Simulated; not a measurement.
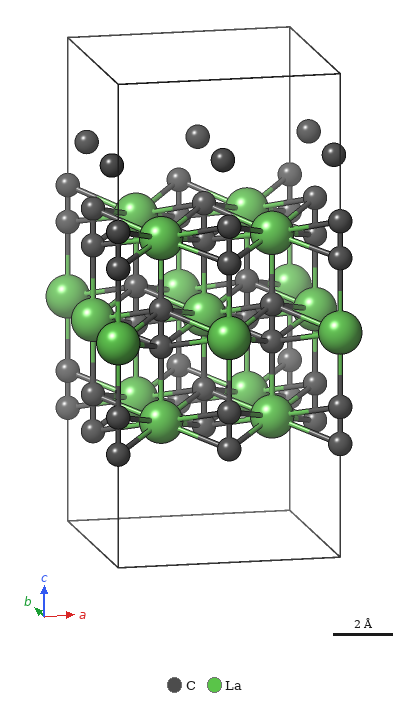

*The structure (ball-and-stick view of the 2 × 2 repeat of the cell, with the vacuum cut short, seen slightly off an axis).*

# Single-point calculation of La₃C₇

System: La₃C₇ (slab, 10 atoms in the cell).
Method: DFT, PBEsol, plane waves, PAW, spin-polarised.

Figures and captions count atoms from 1; the log counts them from 0 in places.

## Input
```yaml
crystal:
  lattice:
    - [3.8905460718, 0.0, 0.0]
    - [0.0, 3.8905460718, 0.0]
    - [0.0, 0.0, 26.824652107]
  atoms:
    - { symbol: C, position: [0.0, 0.0, 0.3168727023], spin: 2.0 }
    - { symbol: La, position: [0.5, 0.5, 0.3409938269], spin: 1.0 }
    - { symbol: C, position: [0.0, 0.0, 0.3651149515], spin: 2.0 }
    - { symbol: C, position: [0.5, 0.5, 0.4385997339], spin: 3.0 }
    - { symbol: La, position: [0.0, 0.0, 0.4620219475], spin: 3.0 }
    - { symbol: C, position: [0.5, 0.5, 0.487106178], spin: 1.0 }
    - { symbol: C, position: [0.0, 0.0, 0.5590655642], spin: 1.0 }
    - { symbol: La, position: [0.5, 0.5, 0.5802051863], spin: 3.0 }
    - { symbol: C, position: [0.0, 0.0, 0.6070594333], spin: 3.0 }
    - { symbol: C, position: [0.0, 0.25, 0.6860928684], spin: 1.0 }
basis:
  ecutwfc: 420
kpoints:
  mp_grid: { grid: [8, 8, 1] }
hamiltonian:
  xc: pbesol
scf:
  occupations: { method: gaussian, width: 0.1 }
  mixing: { algorithm: anderson, beta: 0.5 }
output:
  forces: true
  eigenvalues: true
efield:
  axis: 3
  dipole_correction: true
  ramp_width: 0.04
magnetization:
  spin_polarized: true
```

Hardware: 2 threads of Arm Neoverse V2, 24 GiB of memory available, shared host.

Command:
```bash
dft run input.yaml --threads 2 --pin off --max-ram 5632MiB --backend cpu --events-out ev --progress --plain --runs-dir out
```

## The program's output
```
Warning: where an SCF of this run starts from atoms to list the orders of its open shells, C (sites 3, 8, from 0) starts with 2.00 μB on its 2p shell, in the place of the 3.00 μB that the deck gives it: its open shells can hold no more by Hund's first rule. To start from spheres of the given moment, type scf.initial_density.shell_occupations: []
Warning: where an SCF of this run starts from atoms to list the orders of its open shells, La (sites 4, 7, from 0) starts with 0.13 μB on its 4f shell and 0.87 μB on its 5d shell, in the place of the 3.00 μB that the deck gives it: its open shells can hold no more by Hund's first rule. To start from spheres of the given moment, type scf.initial_density.shell_occupations: []
Engine: dft, aarch64-unknown-linux-gnu
Pseudopotentials: kind: paw
Pseudopotential: C, paw, valence charge 4, recommended cutoff 420 eV (normal), C.paw
Pseudopotential: La, paw, valence charge 11, recommended cutoff 420 eV (normal), La.paw
Functional definition: PBEsol
  exchange = pbesol_x
  correlation = pbesol_c
Crystal: 10 atoms, lattice volume = 406.027 Å³
Basis set: ecut = 420 eV, 8009 PW (Γ), exchange–correlation on 54×54×360 points (8 copies of the dense FFT grid, shifted against one another)
Bands: 51, of which v1, the nominal top of the filled ones, is band 31 counted from 1 (30 counted from 0)
Symmetry: 2 space group operations
k-points: 25 of 64 (time reversal used)
Non-local potential: C, projectors of the file, l = 0: 2, l = 1: 2, l = 2: 1
Non-local potential: La, projectors of the file, l = 0: 3, l = 1: 2, l = 2: 2, l = 3: 3
PAW form: soft (Blöchl's): semilocal exchange-correlation on the pseudo side does not see the compensation charge
PAW frozen core: C, regenerated for the run's functional, and the local potential with it (the file was generated under x = pbe(κ = 0.804, μ = 0.2195149727645171), c = pbe(β = 0.06672455060314922))
PAW frozen core: La, regenerated for the run's functional, and the local potential with it (the file was generated under x = pbe(κ = 0.804, μ = 0.2195149727645171), c = pbe(β = 0.06672455060314922))
PAW one-centre angular grid: C, 110 points (default); XC on 64 Gauss nodes
PAW one-centre angular grid: La, 590 points (default); XC on 64 Gauss nodes
Initial density: superposition of atomic densities (neutral atoms: chi_scale 0, normalization atom)
Starting moments: Σ|m| = 20 μB on 10 of 10 sites
Initial wavefunctions: pseudopotential atomic-orbital guess
Functional: x = pbesol(κ = 0.804, μ = 0.12345679012345678), c = pbesol(β = 0.046)
SCF iter   1: F=—  HF=-20168.023693 eV  |F-HF|=—  |Δ(HF+E_count)|=         —  Δρ=6.17e-2 (↑3.23e-2 ↓6.17e-2)  dr2=2.00e1  dr2_m=6.70e0  M=2.198 μB ∫|m|=2.450 μB  β_m=0.59  ethr=3.10e-3  p=0.000 e·Å  D=3.78e-8 V/Å  ΔV_dip=-0.00 eV  dr2_dipole=2.42e-2  V_vac-E_F(+/−)=6.56/6.56 eV  ⟨swp⟩=6.6  Hψ=11926  notcnv=0
Mixer restart at iter 1: flushing history
efield: sawtooth ramp at fractional position 0.9815 (placed from the atoms, in the widest stretch of the axis that holds none; the zero of the levels goes with the place), width 0.0400; the density the first Hamiltonian is built on has a dipole p = 0.000 e·Å; the dipole correction subtracts the counter field D = 3.78e-8 V/Å, which shifts the + side's vacuum level by -0.00 eV against the − side's; the planar-averaged density in the ramp window peaks in size at 5.4e-8 e/Å³
preconditioner: auto → LDOS  [metal: Δε(μ)=0.013 eV  Ē_g=10.967 eV  σ=0.100 eV  W_gap=0.07  n_scr=52 (ndim 8)  ℏωp=13.3 eV  f_vac=0.510  D(μ)=4.13/eV (n_scr^D=10)  β=0.5 kept]
spin=Collinear: LDOS preconditioning applied to the charge; magnetization (m = ρ↑ − ρ↓) channel mixes plain (no charge-response kernel on spin).
SCF iter   2: F=—  HF=-20197.767328 eV  |F-HF|=—  |Δ(HF+E_count)|=    2.97e1  Δρ=2.15e-2 (↑2.15e-2 ↓2.03e-2)  dr2=2.21e0  dr2_m=1.33e0  M=1.958 μB ∫|m|=2.185 μB  β_m=0.73  ethr=3.10e-3  p=-0.167 e·Å  D=-7.44e-2 V/Å  ΔV_dip=2.00 eV  dr2_dipole=4.74e-1  V_vac-E_F(+/−)=6.45/4.46 eV  ⟨swp⟩=5.9  Hψ=7826  notcnv=0  defer=400  κ⁻¹=1.0e0(r=1)
SCF iter   3: F=—  HF=-20203.015122 eV  |F-HF|=—  |Δ(HF+E_count)|=    5.25e0  Δρ=1.11e-2 (↑1.11e-2 ↓5.96e-3)  dr2=7.23e-1  dr2_m=1.37e-1  M=1.706 μB ∫|m|=2.041 μB  β_m=1.00  ethr=3.10e-3  p=-0.173 e·Å  D=-7.69e-2 V/Å  ΔV_dip=2.06 eV  dr2_dipole=7.24e-2  V_vac-E_F(+/−)=6.07/4.01 eV  ⟨swp⟩=3.8  Hψ=4785  notcnv=0  defer=390  κ⁻¹=2.8e-2(r=2)
SCF iter   4: F=—  HF=-20203.181447 eV  |F-HF|=—  |Δ(HF+E_count)|=   1.66e-1  Δρ=2.73e-3 (↑2.73e-3 ↓2.24e-3)  dr2=9.66e-2  dr2_m=8.33e-4  M=1.552 μB ∫|m|=2.077 μB  β_m=1.00  ethr=1.19e-3  p=-0.142 e·Å  D=-6.34e-2 V/Å  ΔV_dip=1.70 eV  dr2_dipole=6.41e-4  V_vac-E_F(+/−)=5.79/4.09 eV  ⟨swp⟩=4.4  Hψ=4446  notcnv=0  defer=389  κ⁻¹=2.1e-3(r=3)
SCF iter   5: F=—  HF=-20203.216438 eV  |F-HF|=—  |Δ(HF+E_count)|=   3.50e-2  Δρ=1.16e-3 (↑1.02e-3 ↓1.16e-3)  dr2=1.81e-2  dr2_m=8.04e-4  M=1.554 μB ∫|m|=2.048 μB  β_m=1.00  ethr=1.58e-4  p=-0.141 e·Å  D=-6.28e-2 V/Å  ΔV_dip=1.69 eV  dr2_dipole=4.48e-5  V_vac-E_F(+/−)=5.65/3.97 eV  ⟨swp⟩=3.4  Hψ=4353  notcnv=0  defer=383  κ⁻¹=4.7e-4(r=4)
SCF iter   6: F=—  HF=-20203.221898 eV  |F-HF|=—  |Δ(HF+E_count)|=   5.46e-3  Δρ=3.58e-4 (↑3.58e-4 ↓3.22e-4)  dr2=2.36e-3  dr2_m=5.54e-5  M=1.583 μB ∫|m|=2.004 μB  β_m=1.00  ethr=2.97e-5  p=-0.140 e·Å  D=-6.22e-2 V/Å  ΔV_dip=1.67 eV  dr2_dipole=5.72e-5  V_vac-E_F(+/−)=5.60/3.93 eV  ⟨swp⟩=2.3  Hψ=3631  notcnv=0  defer=379  κ⁻¹=5.6e-5(r=5)
SCF iter   7: F=—  HF=-20203.221818 eV  |F-HF|=—  |Δ(HF+E_count)|=   8.01e-5  Δρ=1.56e-4 (↑1.56e-4 ↓1.34e-4)  dr2=1.71e-4  dr2_m=3.54e-5  M=1.596 μB ∫|m|=1.997 μB  β_m=1.00  ethr=3.88e-6  p=-0.142 e·Å  D=-6.32e-2 V/Å  ΔV_dip=1.70 eV  dr2_dipole=1.12e-5  V_vac-E_F(+/−)=5.59/3.90 eV  ⟨swp⟩=2.1  Hψ=3551  notcnv=0  defer=378  κ⁻¹=7.9e-6(r=6)
SCF iter   8: F=—  HF=-20203.221990 eV  |F-HF|=—  |Δ(HF+E_count)|=   1.73e-4  Δρ=6.47e-5 (↑6.47e-5 ↓6.08e-5)  dr2=7.60e-5  dr2_m=1.31e-6  M=1.595 μB ∫|m|=2.001 μB  β_m=1.00  ethr=2.81e-7  p=-0.142 e·Å  D=-6.34e-2 V/Å  ΔV_dip=1.70 eV  dr2_dipole=1.33e-5  V_vac-E_F(+/−)=5.59/3.89 eV  ⟨swp⟩=2.1  Hψ=3823  notcnv=0  defer=378  κ⁻¹=8.4e-7(r=7)
SCF iter   9: F=—  HF=-20203.221985 eV  |F-HF|=—  |Δ(HF+E_count)|=   5.84e-6  Δρ=2.83e-5 (↑2.83e-5 ↓2.08e-5)  dr2=9.19e-6  dr2_m=9.00e-7  M=1.593 μB ∫|m|=2.004 μB  β_m=1.00  ethr=1.25e-7  p=-0.143 e·Å  D=-6.37e-2 V/Å  ΔV_dip=1.71 eV  dr2_dipole=3.09e-8  V_vac-E_F(+/−)=5.60/3.89 eV  ⟨swp⟩=2.0  Hψ=3328  notcnv=0  defer=378  κ⁻¹=9.5e-7(r=7)
SCF iter  10: F=—  HF=-20203.221986 eV  |F-HF|=—  |Δ(HF+E_count)|=   1.01e-6  Δρ=9.78e-6 (↑9.78e-6 ↓9.37e-6)  dr2=1.05e-6  dr2_m=6.32e-8  M=1.592 μB ∫|m|=2.004 μB  β_m=1.00  ethr=1.51e-8  p=-0.143 e·Å  D=-6.37e-2 V/Å  ΔV_dip=1.71 eV  dr2_dipole=1.63e-10  V_vac-E_F(+/−)=5.60/3.89 eV  ⟨swp⟩=2.2  Hψ=3587  notcnv=0  defer=378  κ⁻¹=9.0e-7(r=7)
SCF iter  11: F=—  HF=-20203.221987 eV  |F-HF|=—  |Δ(HF+E_count)|=   1.27e-6  Δρ=3.01e-6 (↑2.77e-6 ↓3.01e-6)  dr2=9.06e-8  dr2_m=9.90e-9  M=1.592 μB ∫|m|=2.004 μB  β_m=1.00  ethr=1.72e-9  p=-0.143 e·Å  D=-6.38e-2 V/Å  ΔV_dip=1.71 eV  dr2_dipole=8.38e-9  V_vac-E_F(+/−)=5.60/3.89 eV  ⟨swp⟩=2.4  Hψ=3996  notcnv=0  defer=378  κ⁻¹=7.3e-7(r=7)
iter 12 met the thresholds in force, and the SCF goes on: an eigenvalue changes by 0.77 meV, over its tolerance of 0.50 meV (output.eigenvalues, Limitations)
SCF iter  12: F=-20203.221987 eV  HF=-20203.221987 eV  |F-HF|=2.57e-8  |Δ(HF+E_count)|=   1.68e-7  Δρ=1.39e-6 (↑1.39e-6 ↓1.11e-6)  dr2=2.33e-8  dr2_m=2.19e-9  M=1.592 μB ∫|m|=2.004 μB  β_m=1.00  ethr=1.49e-10  p=-0.143 e·Å  D=-6.38e-2 V/Å  ΔV_dip=1.71 eV  dr2_dipole=2.94e-9  V_vac-E_F(+/−)=5.60/3.89 eV  ⟨swp⟩=18.3  Hψ=19370  notcnv=0  κ⁻¹=4.1e-7(r=7)
SCF iter  13: F=-20203.221987 eV  HF=-20203.221987 eV  |F-HF|=3.73e-9  |Δ(HF+E_count)|=   3.70e-8  Δρ=4.33e-7 (↑4.33e-7 ↓3.54e-7)  dr2=2.47e-9  dr2_m=1.34e-10  M=1.592 μB ∫|m|=2.004 μB  ethr=3.82e-11  p=-0.143 e·Å  D=-6.38e-2 V/Å  ΔV_dip=1.71 eV  dr2_dipole=1.30e-10  V_vac-E_F(+/−)=5.60/3.89 eV  ⟨swp⟩=2.0  Hψ=6788  notcnv=0
SCF 1 converged in 13 iterations: F = -20203.221987 eV  dr2 = 2.47e-9
  greatest PAW one-centre occupation: 0.972 electrons in one spin orbital (limit 2), on the La atom at site 1 (counted from 0), in its partial waves of l = 0
```

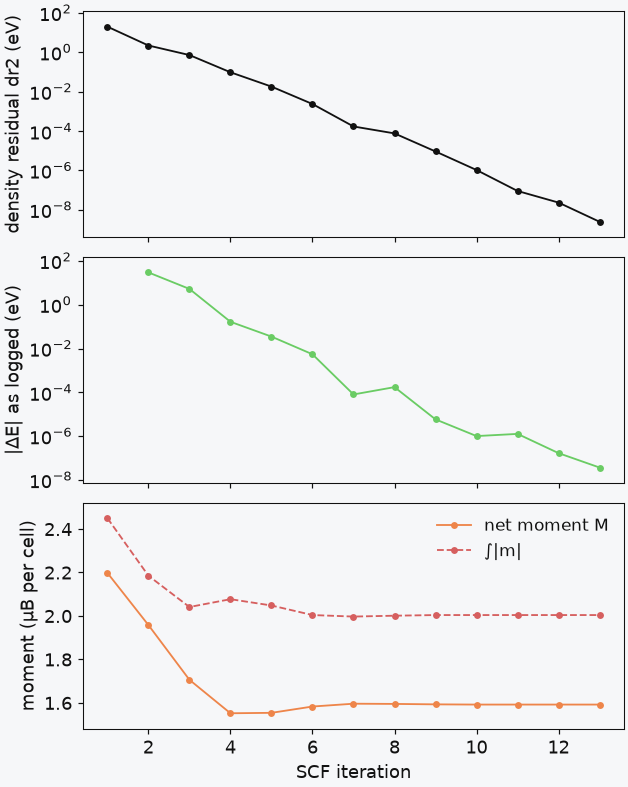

*Convergence of the self-consistent field: density residual dr2, size of the energy change and magnetic moment against the SCF iteration.*

The residual falls at every step. The net moment goes from 2.2 to 1.6 μB per cell.

```
this state was not tested for a lower state beside it, because the mixer in use, unlike msr1, does not test its closes by its own steps (another_mixer; see scf.mixing.algorithm and scf.lower_state_search)
SCF converged after 13 iterations
an eigenvalue changed by more than its tolerance at an iteration that met the thresholds in force, so the SCF went on 1 time: the last check found none over its tolerance
Magnetization: 1.5924 μB (31.2962 up, 29.7038 down)
Absolute magnetization: 2.0078 μB (∫|ρ↑−ρ↓|, with the PAW one-centre terms)
Spin contamination: 0.2823 ħ² per cell (⟨S²⟩ above its minimum at these occupations)
Per-site moments (μB) at R_I (Å): [(8.160078971565443e-5, 0.5338086400552948), (-0.005504152302647477, 1.0800258557810687), (-0.0020487650253321866, 0.5338086400552948), (-0.003784653871822364, 0.5367320012711834), (-0.005644389583224135, 1.072292287454206), (0.0030902623948913023, 0.5367320012711834), (0.004472608281855422, 0.5310602722740144), (-0.0011169613387161017, 1.0301562600261092), (-0.03141383665977674, 0.5310602722740144), (1.158772159512935, 0.9621610080954385)]
Free energy (F): -20203.221987 eV
Harris-Foulkes:  -20203.221987 eV  (|F-HF|=3.73e-9)
Internal energy: -20203.198624 eV  (E = F + TS)
E sigma→0 (E₀):  -20203.210306 eV
Entropy (-TS):   -0.023363 eV (-2.336 meV/atom)
Fermi energy:    1.177254 eV
Dipole field:    D = -0.063764 V/Å  (p = -0.143077 e·Å, saw-weighted, corrected)
Work function:   Φ+ = 5.5964 eV   Φ− = 3.8860 eV
Levels:          The Fermi level and band energies are counted from a zero that moves with the ramp; work functions are not
--- Per-component energies (eV) ---
  E_band       = -625.555738
  E_kinetic    = 1163.386672
  E_local      = -38889.829047  (includes V_loc(G=0)·N_el)
  E_nonlocal   = 488.665186
  E_hartree    = 18847.257773
  E_xc         = -737.340853
  E_vxc        = -841.233071  (∫ρ·V_xc dr)
  E_paw        = -16650.327924  (= ΣΔE_a)
  E_vpaw       = -238.448351  (= ΣTr[D̂ρ^β])
  E_aug_tail   = 0.000041  (compensation charges beyond the density's cutoff)
  E_efield     = 0.004562  (sawtooth field / dipole correction)
  E_vefield    = -2.617056  (∫n·V_field dr)
  E_ewald      = 15574.328735
  E_core_change = 0.656232  (= ΣΔE_core)
  E_smearing   = -0.023363  (= −TS)
  E_closure    = -0.000000  (closes the sum)
  Σ components = -20203.221987   (vs F -20203.221987, Δ=0.00e0)
--- Forces (eV/Å), atoms counted from 1 ---
  atom   1  C      0.00000000    -0.00496535     0.17281997
  atom   2  La     0.00000000    -0.00432391     0.83859247
  atom   3  C      0.00000000     0.02085353    -0.35694427
  atom   4  C      0.00000000    -0.01635776    -0.60270821
  atom   5  La     0.00000000    -0.03541234    -0.05925236
  atom   6  C      0.00000000    -0.00598787    -0.09404432
  atom   7  C      0.00000000     0.00550603    -0.28497459
  atom   8  La     0.00000000    -0.05657053     0.76600033
  atom   9  C      0.00000000     0.76902435     2.09517858
  atom  10  C      0.00000000    -0.67176561    -2.47467758
  max |Σ_I F_I| component: 9.99e-6 eV/Å
--- Band table (eV; the first three rows and the last of 50) ---
  k-point 0 ↑: bands = ["-31.6774", "-31.4659", "-31.0020", "-15.5517", "-15.4019", "-15.2013", "-15.2006", "-15.0489", "-15.0381", "-14.8101", "-14.6355", "-14.6349", "-13.6967", "-13.3871", "-13.3694", "-8.2185", "-4.7639", "-4.6689", "-3.9611", "-2.7445", "-2.2941", "-2.2916", "-2.1489", "-2.1485", "-2.0479", "-2.0471", "-1.5470", "-1.2235", "0.3916", "0.6263", "0.7564", "0.9746", "1.3388", "1.4916", "1.4992", "2.0716", "2.7026", "2.7981", "2.8654", "3.0010", "3.1135", "3.1135", "3.1162", "3.1312", "3.3247", "3.3428", "3.3821", "3.4390", "3.5381", "3.5382", "3.6439"]
  k-point 1 ↑: bands = ["-31.6698", "-31.4580", "-30.9942", "-15.5709", "-15.4927", "-15.4140", "-15.3726", "-15.1816", "-15.0178", "-14.8948", "-14.7314", "-14.6162", "-13.3882", "-13.1231", "-13.0663", "-8.1927", "-4.8043", "-4.7168", "-4.0147", "-2.8441", "-2.6186", "-2.5139", "-2.4954", "-2.3671", "-2.2879", "-2.2389", "-1.4907", "-1.1756", "0.5033", "0.7913", "0.8655", "1.1087", "1.3856", "1.5695", "1.7651", "2.0770", "2.6600", "2.6638", "2.9645", "3.0205", "3.0726", "3.1259", "3.1778", "3.2358", "3.3057", "3.3401", "3.4069", "3.4475", "3.4672", "3.5522", "3.5860"]
  k-point 2 ↑: bands = ["-31.6513", "-31.4388", "-30.9752", "-15.9801", "-15.9079", "-15.7374", "-15.4119", "-15.1350", "-15.1007", "-14.9677", "-14.7075", "-14.5705", "-12.8765", "-12.6536", "-12.5441", "-8.1295", "-4.9149", "-4.8427", "-4.1480", "-3.3396", "-3.1971", "-3.1353", "-2.9936", "-2.8373", "-2.7942", "-2.2905", "-1.5122", "-1.1343", "0.2442", "0.8752", "1.2929", "1.7312", "1.7824", "1.9532", "2.0401", "2.4436", "2.6109", "2.6224", "2.9262", "2.9554", "3.0469", "3.1598", "3.1913", "3.2824", "3.3325", "3.3658", "3.4318", "3.4885", "3.4975", "3.6125", "3.7056"]
  k-point 24 ↓: bands = ["-31.5829", "-31.3665", "-30.9016", "-15.7670", "-15.7656", "-15.6319", "-15.6230", "-15.3316", "-15.2015", "-15.2002", "-15.1476", "-14.8134", "-13.7511", "-13.4158", "-13.3997", "-5.9796", "-4.5003", "-4.4257", "-3.7413", "-2.3828", "-2.3672", "-2.2848", "-2.2811", "-2.0257", "-2.0166", "-1.8265", "-1.6571", "-0.9987", "-0.6948", "-0.6891", "0.6945", "0.7228", "2.1442", "2.1534", "2.8238", "2.8999", "2.9889", "2.9949", "3.0908", "3.1389", "3.1724", "3.1915", "3.2112", "3.2259", "3.2795", "3.4492", "3.4915", "3.5460", "3.6467", "3.6470", "3.7724"]
```

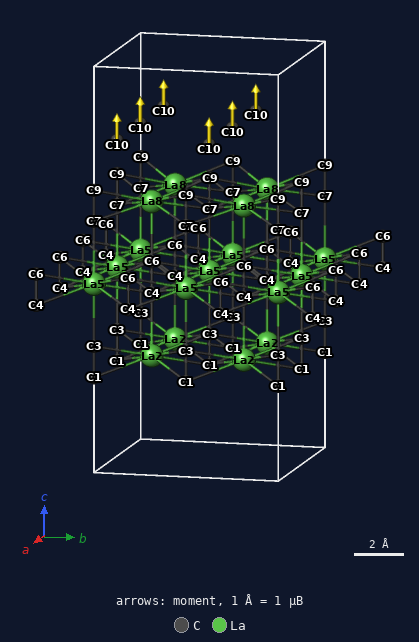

*Magnetic moments of the sites as yellow arrows (ball-and-stick view of the 2 × 2 repeat of the cell, with the vacuum cut short, seen slightly off an axis; bonded neighbours outside the cell are drawn too; atoms are numbered from 1 in the order of the input); small moments hardly show. The run is collinear, so the axis drawn is arbitrary.*

Site moments: C10 (1.16 μB). They are counted near the atoms and needn't add up to the moment of the cell.

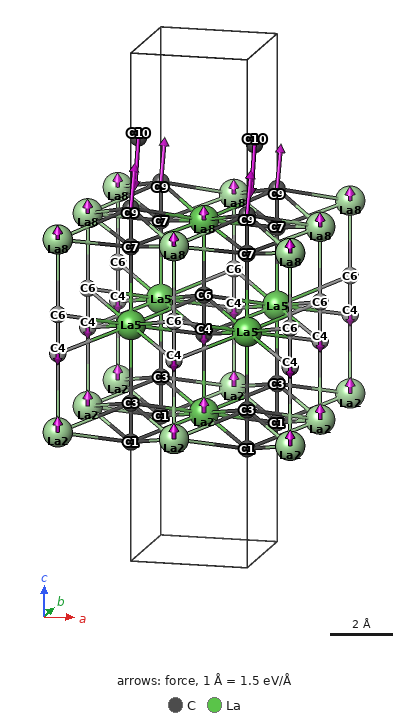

*Forces on the atoms as pink arrows (ball-and-stick view of the cell of the calculation, with the vacuum cut short, seen slightly off an axis; neighbours outside the cell are drawn fainter; atoms are numbered from 1 in the order of the input); the smallest are left out.*

The largest act on C10 (2.56 eV/Å); C9 (2.23 eV/Å); La2 (0.84 eV/Å). The geometry is not a stationary point of this energy.

## Results in brief

- outcome: converged
- electrons treated: 61
- free energy: −20203.2220 eV
- Fermi energy: 1.177 eV
- gap on the k-point mesh: none (metallic)
- net moment of the cell: 1.59 μB
- integrated absolute moment: 2.01 μB
- largest force (length of the vector): 2.564 eV/Å
- wall time: 81 s (CPU time 2.6 min)
- peak memory: 1.1 GiB

Settings chosen away from the usual ones: magnetization set to {"spin_polarized": true}; scf.mixing.algorithm set to anderson; scf.mixing.beta set to 0.5. The program warns: the state was not tested for a lower one.
